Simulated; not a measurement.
# ZrB2/SiC/HfB2: conductance for both polarities, part 5 of 7

Aim: does the conductance of ZrB2/SiC/HfB2 change when the barrier's polarity is reversed? The lower electrode is ZrB2 AlB2(0001), the upper one HfB2 AlB2(0001); the barrier is SiC wurtzite(0001) (whole bilayers). In the first transport cell, after relaxation, the nearest pair of electrode and barrier is Zr–C at 2.22 Å, along the normal, at the lower face and Hf–Si at 2.89 Å, along the normal, at the upper one. All share a net of side 3.09 Å, which strains the lower electrode by -2.8 %, the upper one by -1.9 % and the barrier by +0.0 %, against typed lattice constants near PBE's. The first steps treat the bulk electrodes alone.

PBE DFT, plane waves, PAW files (the session's first sound run).

So far, transmission at the Fermi level (a spin, zone mean): step 5 (transmission over a wide range of energy, polarity C face on the lower …) 8.6e-4; step 6 (conductance on a fine mesh, polarity C face on the lower electrode, gap between …) 0.00167. Also channels of the lower lead: step 5 0.340; step 6 0.321.

## 7. Relaxing the interfaces, box 39.8 Å, polarity Si face on the lower electrode

This step: PBE DFT, plane waves, PAW files.

System of this step: ZrB2/SiC/HfB2. The cell holds 20 atoms: 8 B, 2 Zr, 4 Si, 4 C and 2 Hf. Cell: a = 3.090 Å, b = 3.090 Å, c = 39.823 Å, α = 90.0°, β = 90.0°, γ = 120.0°. Vacuum lies along c.

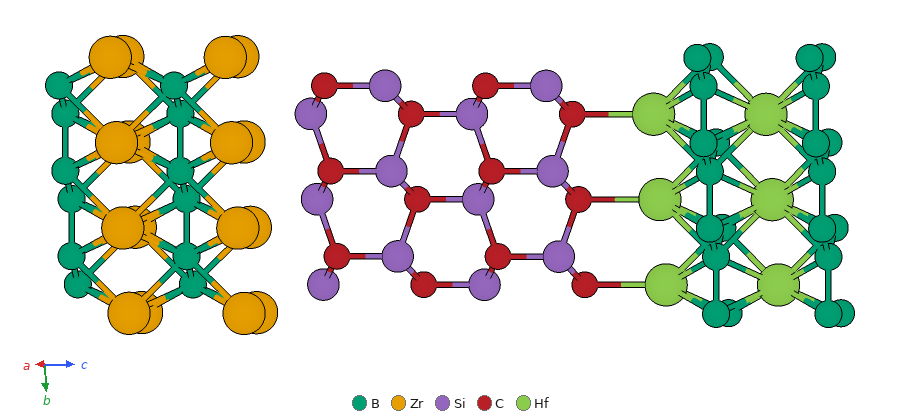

The cell of this step (boron teal, zirconium orange, silicon purple, carbon red, hafnium green). 1×3×1 cells are drawn. Some periodic images of atoms are drawn too.

The new interface needs a relaxation of its own, since bond lengths at the faces set the dipole and the overlap. A short slab in vacuum serves: only the barrier and the layers next to it are taken over, and later cells can add or drop layers in the barrier's middle. The dipole correction removes the field that unlike faces would set up across the vacuum.

The input, input.yaml:

```yaml
crystal:
  lattice:
    - [3.09, 0.0, 0.0]
    - [-1.545, 2.6760184977, 0.0]
    - [0.0, 0.0, 39.8229050655]
  atoms:
    - { symbol: B, position: [0.33333333, 0.66666667, 0.2008894124] }
    - { symbol: B, position: [0.66666667, 0.33333333, 0.2008894124] }
    - { symbol: Zr, position: [0.0, 0.0, 0.2463447877] }
    - { symbol: B, position: [0.33333333, 0.66666667, 0.291800163] }
    - { symbol: B, position: [0.66666667, 0.33333333, 0.291800163] }
    - { symbol: Zr, position: [0.0, 0.0, 0.3372555383] }
    - { symbol: Si, position: [0.33333333, 0.66666667, 0.3949861277] }
    - { symbol: C, position: [0.66666667, 0.33333333, 0.4106457085] }
    - { symbol: Si, position: [0.66666667, 0.33333333, 0.4586429603] }
    - { symbol: C, position: [0.33333333, 0.66666667, 0.4743025411] }
    - { symbol: Si, position: [0.33333333, 0.66666667, 0.5222997928] }
    - { symbol: C, position: [0.66666667, 0.33333333, 0.5379593736] }
    - { symbol: Si, position: [0.66666667, 0.33333333, 0.5859566254] }
    - { symbol: C, position: [0.33333333, 0.66666667, 0.6016162062] }
    - { symbol: Hf, position: [0.33333333, 0.66666667, 0.6659008182] }
    - { symbol: B, position: [0.66666667, 0.33333333, 0.7103040746] }
    - { symbol: B, position: [0.0, 0.0, 0.7103040746] }
    - { symbol: Hf, position: [0.33333333, 0.66666667, 0.7547073311] }
    - { symbol: B, position: [0.66666667, 0.33333333, 0.7991105876] }
    - { symbol: B, position: [0.0, 0.0, 0.7991105876] }
kpoints:
  mp_grid: { grid: [8, 8, 1] }
scf:
  occupations: { method: fermi_dirac, width: 0.1 }
  max_iter: 150
hamiltonian:
  xc: pbe
efield:
  axis: 3
  dipole_correction: true
relax:
  f_tol: 0.04
  max_steps: 90
output:
  forces: true
```

The run is started by

```
> dft run input.yaml --threads 4 --pin off --max-ram 10240MiB --backend cpu --events-out ev --progress --plain --runs-dir out
```

Numbers of over 12 decimals in the logs are rounded to 6 here.

The program printed:

```text
[...]
Crystal: 20 atoms, lattice volume = 329.292 Å³
Basis set: ecut = 420 eV, 6397 PW (Γ), exchange–correlation on 48×48×540 points (8 copies of the dense FFT grid, shifted against one another)
Bands: 86, of which v1, the nominal top of the filled ones, is band 66 counted from 1 (65 counted from 0)
Symmetry: 6 space group operations
[...]
k-points: 10 of 64 (time reversal used)
[...]
SCF iter   1: F=—  HF=-44610.553584 eV  |F-HF|=—  |Δ(HF+E_count)|=         —  Δρ=1.09e-2  dr2=3.59e1  ethr=1.77e-3  p=-0.024 e·Å  D=-1.29e-2 V/Å  ΔV_dip=0.51 eV  dr2_dipole=3.36e1  V_vac-E_F(+/−)=6.34/5.83 eV  ⟨swp⟩=7.9  Hψ=4305  notcnv=0  defer=47
[...]
SCF iter   8: F=-44610.158318 eV  HF=-44610.158376 eV  |F-HF|=5.83e-5  |Δ(HF+E_count)|=   2.92e-6  Δρ=2.34e-5  dr2=3.34e-5  ethr=3.03e-8  p=-0.003 e·Å  D=-1.59e-3 V/Å  ΔV_dip=0.06 eV  dr2_dipole=2.71e-5  V_vac-E_F(+/−)=6.26/6.20 eV  ⟨swp⟩=3.9  Hψ=3520  notcnv=0
SCF 1 converged in 8 iterations: F = -44610.158318 eV  dr2 = 3.34e-5
[...]
relax step   1: F+E_penalty+E_count = -44610.15831771 eV  Δ(F+E_penalty+E_count) = +0.000e0 eV  max|allowed force component| = 1.689e0 eV/Å  Δτ_max = 0.0000 Å  (8 SCF iters, dr2 threshold 4.00e-5 eV, accepted)
[...]
SCF iter   1: F=—  HF=-44611.112863 eV  |F-HF|=—  |Δ(HF+E_count)|=         —  Δρ=1.58e-2  dr2=7.68e0  ethr=3.10e-3  p=-0.003 e·Å  D=-1.59e-3 V/Å  ΔV_dip=0.06 eV  dr2_dipole=7.71e0  V_vac-E_F(+/−)=6.29/6.23 eV  ⟨swp⟩=4.6  Hψ=2436  notcnv=0  defer=58
[...]
SCF iter   8: F=-44610.718112 eV  HF=-44610.718174 eV  |F-HF|=6.15e-5  |Δ(HF+E_count)|=   4.45e-6  Δρ=5.20e-5  dr2=6.58e-5  ethr=7.58e-8  p=-0.000 e·Å  D=-1.49e-4 V/Å  ΔV_dip=0.01 eV  dr2_dipole=1.67e-6  V_vac-E_F(+/−)=6.09/6.09 eV  ⟨swp⟩=3.9  Hψ=3444  notcnv=0
SCF 2 converged in 8 iterations: F = -44610.718112 eV  dr2 = 6.58e-5
relax step   2: F+E_penalty+E_count = -44610.71811218 eV  Δ(F+E_penalty+E_count) = -5.598e-1 eV  max|allowed force component| = 9.834e-1 eV/Å  Δτ_max = 0.1949 Å  (8 SCF iters, dr2 threshold 1.00e-4 eV, accepted)
SCF iter   1: F=—  HF=-44611.155403 eV  |F-HF|=—  |Δ(HF+E_count)|=         —  Δρ=1.43e-2  dr2=4.45e0  ethr=3.10e-3  p=-0.000 e·Å  D=-1.49e-4 V/Å  ΔV_dip=0.01 eV  dr2_dipole=3.00e-3  V_vac-E_F(+/−)=6.06/6.05 eV  ⟨swp⟩=4.6  Hψ=2589  notcnv=0  defer=52
[...]
SCF iter   8: F=-44610.858686 eV  HF=-44610.858702 eV  |F-HF|=1.61e-5  |Δ(HF+E_count)|=   3.79e-5  Δρ=2.94e-5  dr2=1.59e-5  ethr=4.58e-8  p=-0.001 e·Å  D=-7.48e-4 V/Å  ΔV_dip=0.03 eV  dr2_dipole=3.97e-6  V_vac-E_F(+/−)=6.07/6.04 eV  ⟨swp⟩=4.2  Hψ=3629  notcnv=0
SCF 3 converged in 8 iterations: F = -44610.858686 eV  dr2 = 1.59e-5
relax step   3: F+E_penalty+E_count = -44610.85868604 eV  Δ(F+E_penalty+E_count) = -1.406e-1 eV  max|allowed force component| = 3.018e-1 eV/Å  Δτ_max = 0.1929 Å  (8 SCF iters, dr2 threshold 6.04e-5 eV, accepted)
[...]
relax step   4: F+E_penalty+E_count = -44610.86638470 eV  Δ(F+E_penalty+E_count) = -7.699e-3 eV  max|allowed force component| = 2.032e-1 eV/Å  Δτ_max = 0.0420 Å  (7 SCF iters, dr2 threshold 8.58e-6 eV, accepted)
[...]
relax step   5: F+E_penalty+E_count = -44610.86794015 eV  Δ(F+E_penalty+E_count) = -1.555e-3 eV  max|allowed force component| = 4.117e-2 eV/Å  Δτ_max = 0.0166 Å  (7 SCF iters, dr2 threshold 3.89e-6 eV, accepted)
SCF iter   1: F=—  HF=-44610.868280 eV  |F-HF|=—  |Δ(HF+E_count)|=         —  Δρ=3.81e-4  dr2=4.54e-3  ethr=3.72e-5  p=-0.001 e·Å  D=-6.10e-4 V/Å  ΔV_dip=0.02 eV  dr2_dipole=1.67e-3  V_vac-E_F(+/−)=6.05/6.02 eV  ⟨swp⟩=1.7  Hψ=1146  notcnv=0  defer=74
[...]
SCF iter   7: F=-44610.868128 eV  HF=-44610.868128 eV  |F-HF|=5.69e-8  |Δ(HF+E_count)|=   7.20e-8  Δρ=2.28e-6  dr2=7.53e-8  ethr=7.58e-11  p=-0.001 e·Å  D=-6.33e-4 V/Å  ΔV_dip=0.03 eV  dr2_dipole=3.39e-8  V_vac-E_F(+/−)=6.04/6.02 eV  ⟨swp⟩=5.0  Hψ=3247  notcnv=0
SCF 6 converged in 7 iterations: F = -44610.868128 eV  dr2 = 7.53e-8
relax step   6: F+E_penalty+E_count = -44610.86812814 eV  Δ(F+E_penalty+E_count) = -1.880e-4 eV  max|allowed force component| = 1.115e-2 eV/Å  Δτ_max = 0.0051 Å  (7 SCF iters, accepted)
SCF converged after 7 iterations
Free energy (F): -44610.868128 eV
[...]
Internal energy: -44610.639486 eV  (E = F + TS)
E sigma→0 (E₀):  -44610.753807 eV
Entropy (-TS):   -0.228642 eV (-11.432 meV/atom)
Fermi energy:    6.707401 eV
Dipole field:    D = -0.000440 V/Å  (p = -0.000800 e·Å, saw-weighted, corrected)
Work function:   Φ+ = 6.0408 eV   Φ− = 6.0233 eV
[...]
--- Forces (eV/Å), atoms counted from 1 ---
  atom   1  B      0.00000000    -0.00000000    -0.00106090
  atom   2  B      0.00000000     0.00000000    -0.00128966
  atom   3  Zr     0.00000000     0.00000000    -0.00050270
  atom   4  B     -0.00000000    -0.00000000     0.00027792
  atom   5  B      0.00000000     0.00000000     0.00073701
  atom   6  Zr     0.00000000     0.00000000    -0.00739089
  atom   7  Si     0.00000000    -0.00000000    -0.00125479
  atom   8  C     -0.00000000    -0.00000000     0.00841408
  atom   9  Si     0.00000000     0.00000000    -0.00452272
  atom  10  C      0.00000000    -0.00000000     0.01113956
  atom  11  Si     0.00000000    -0.00000000    -0.00935693
  atom  12  C     -0.00000000     0.00000000     0.01033350
  atom  13  Si     0.00000000     0.00000000    -0.00843846
  atom  14  C      0.00000000    -0.00000000     0.00519457
  atom  15  Hf     0.00000000    -0.00000000    -0.00292179
  atom  16  B      0.00000000    -0.00000000     0.00061631
  atom  17  B      0.00000000     0.00000000    -0.00040915
  atom  18  Hf    -0.00000000    -0.00000000     0.00007846
  atom  19  B     -0.00000000    -0.00000000     0.00014313
  atom  20  B      0.00000000     0.00000000     0.00009929
  max |Σ_I F_I| component: 1.14e-4 eV/Å
--- Relaxed structure (6 steps of the walk, 6 accepted, 0 SCFs on fresh bases) ---
  F+E_penalty+E_count = -44610.86812814 eV   max|allowed force component| = 1.115e-2 eV/Å
  atoms:
    - { symbol: B, position: [0.333333, 0.666667, 0.203133] }
    - { symbol: B, position: [0.666667, 0.333333, 0.203132] }
    - { symbol: Zr, position: [0, 0, 0.245746] }
    - { symbol: B, position: [0.333333, 0.666667, 0.291305] }
    - { symbol: B, position: [0.666667, 0.333333, 0.291509] }
    - { symbol: Zr, position: [0, 0, 0.334964] }
    - { symbol: Si, position: [0.333333, 0.666667, 0.398000] }
    - { symbol: C, position: [0.666667, 0.333333, 0.414831] }
    - { symbol: Si, position: [0.666667, 0.333333, 0.463125] }
    - { symbol: C, position: [0.333333, 0.666667, 0.478575] }
    - { symbol: Si, position: [0.333333, 0.666667, 0.526852] }
    - { symbol: C, position: [0.666667, 0.333333, 0.542185] }
    - { symbol: Si, position: [0.666667, 0.333333, 0.590741] }
    - { symbol: C, position: [0.333333, 0.666667, 0.605474] }
    - { symbol: Hf, position: [0.333333, 0.666667, 0.660740] }
    - { symbol: B, position: [0.666667, 0.333333, 0.705322] }
    - { symbol: B, position: [0, 0, 0.705321] }
    - { symbol: Hf, position: [0.333333, 0.666667, 0.750344] }
    - { symbol: B, position: [0.666667, 0.333333, 0.791764] }
    - { symbol: B, position: [0, 0, 0.791762] }
```

The job ended after 41 s (4 threads of Arm Neoverse V1, shared host; peak memory 1 GiB; 2.6 min of CPU time).

Relaxation path:

| step | energy less that of the first step (eV) | largest force component (eV/Å) |
| --- | --- | --- |
| 1 | 0.0000 | 1.6890 |
| 2 | -0.5598 | 0.9834 |
| 3 | -0.7004 | 0.3018 |
| 4 | -0.7081 | 0.2032 |
| 5 | -0.7096 | 0.0412 |
| 6 | -0.7098 | 0.0111 |

Forces are held to the 6 operations that the run works with; a distortion that breaks them can't arise in this run.

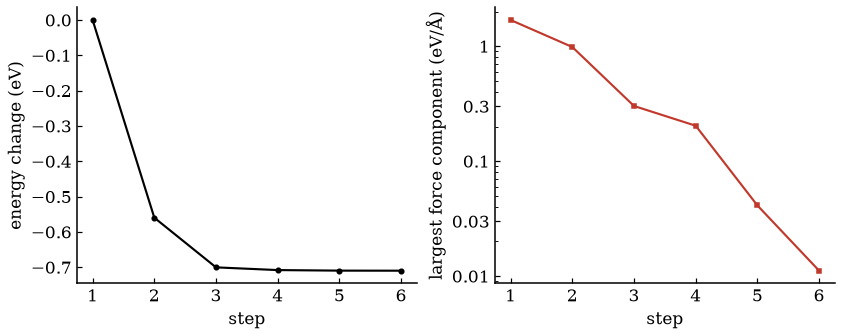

Energy and largest force along the relaxation.

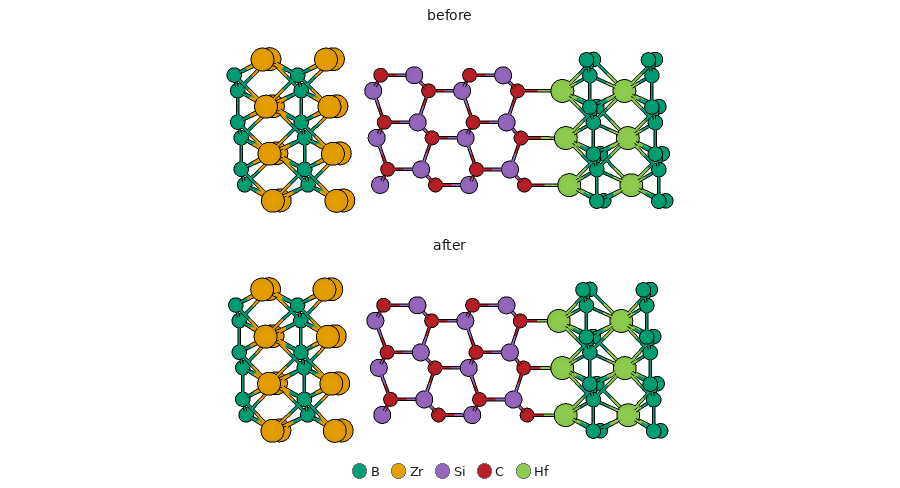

Before and after, at one scale.

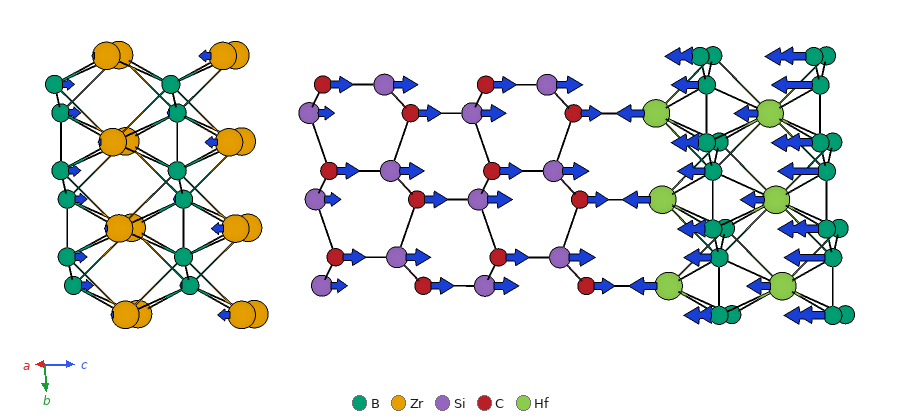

Displacements in the relaxation, exaggerated; the longest in the cell stands for 0.29 Å. 1×3×1 cells are drawn. Some periodic images of atoms are drawn too.

The atoms that moved most (Å):

| atom | dx | dy | dz | length |
| --- | --- | --- | --- | --- |
| B20 | 0.000 | 0.000 | -0.293 | 0.293 |
| B19 | 0.000 | 0.000 | -0.293 | 0.293 |
| Hf15 | 0.000 | 0.000 | -0.205 | 0.205 |
| B17 | 0.000 | 0.000 | -0.198 | 0.198 |
| B16 | 0.000 | 0.000 | -0.198 | 0.198 |
| Si13 | 0.000 | 0.000 | 0.191 | 0.191 |
| Si11 | 0.000 | 0.000 | 0.181 | 0.181 |
| Si9 | 0.000 | 0.000 | 0.178 | 0.178 |

Final coordinates:

```cif
data_structure
_symmetry_space_group_name_H-M 'P 1'
_symmetry_Int_Tables_number 1
_cell_length_a 3.0900
_cell_length_b 3.0900
_cell_length_c 39.8229
_cell_angle_alpha 90.000
_cell_angle_beta 90.000
_cell_angle_gamma 120.000
_cell_volume 329.29
loop_
_atom_site_label
_atom_site_type_symbol
_atom_site_fract_x
_atom_site_fract_y
_atom_site_fract_z
_atom_site_occupancy
B1 B 0.33333 0.66667 0.20313 1
B2 B 0.66667 0.33333 0.20313 1
Zr3 Zr 0.00000 0.00000 0.24575 1
B4 B 0.33333 0.66667 0.29131 1
B5 B 0.66667 0.33333 0.29151 1
Zr6 Zr 0.00000 0.00000 0.33496 1
Si7 Si 0.33333 0.66667 0.39800 1
C8 C 0.66667 0.33333 0.41483 1
Si9 Si 0.66667 0.33333 0.46313 1
C10 C 0.33333 0.66667 0.47857 1
Si11 Si 0.33333 0.66667 0.52685 1
C12 C 0.66667 0.33333 0.54218 1
Si13 Si 0.66667 0.33333 0.59074 1
C14 C 0.33333 0.66667 0.60547 1
Hf15 Hf 0.33333 0.66667 0.66074 1
B16 B 0.66667 0.33333 0.70532 1
B17 B 0.00000 0.00000 0.70532 1
Hf18 Hf 0.33333 0.66667 0.75034 1
B19 B 0.66667 0.33333 0.79176 1
B20 B 0.00000 0.00000 0.79176 1
```

This step gave:

| Property | Result |
| --- | --- |
| free energy | -44610.8681 eV |
| Fermi energy | 6.707 eV |
| work function, upper face | 6.041 eV |
| work function, lower face | 6.023 eV |
| dipole moment | -8.00e-4 e·Å |
| dipole field | -4.40e-4 V/Å |

The largest force component on a free atom ends at 0.011 eV/Å. The work functions of the outer faces are 6.02 and 6.04 eV.

[end of part 5 of 7]

[Logs are printed without paths, hosts, clocks, repeated set-up lines and the standing remarks that a program may print on its own settings, such as how far it seeks lower states.]

[Hosts, paths, dates, database ids (printed as entryN), source tags and the programs' standing remarks are cut or masked in the printed files.]
